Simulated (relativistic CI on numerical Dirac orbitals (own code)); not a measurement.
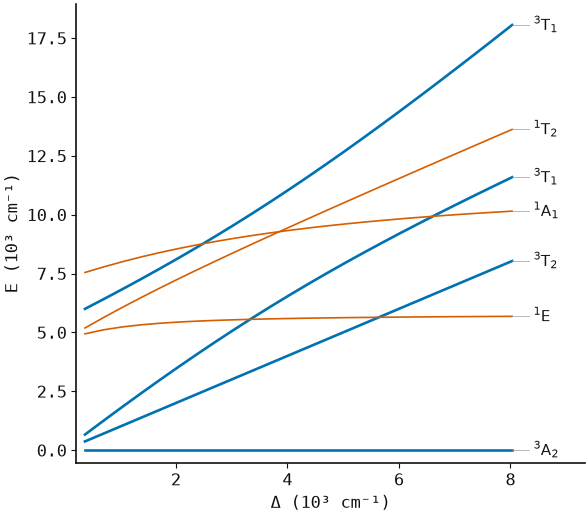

Term energies above the ground term against the cubic field splitting, with B = 370 cm⁻¹, C = 1,410 cm⁻¹. Parametric ligand-field model of a d shell (Racah B and C, crystal field, no spin-orbit coupling), computed by exact diagonalisation. Parity subscripts are left off.

**For which dⁿ configuration and site is this Tanabe–Sugano diagram drawn?**

d² in a tetrahedral field (d⁸ in an octahedral field gives the same diagram). The ground term is ³A₂ over the whole range. At Δ = 7,030 cm⁻¹ the lowest spin-allowed transitions from ³A₂ go to ³T₂ at 7,030 cm⁻¹ (1420 nm), ³T₁ at 10,400 cm⁻¹ (959 nm) and ³T₁ at 16,200 cm⁻¹ (617 nm).
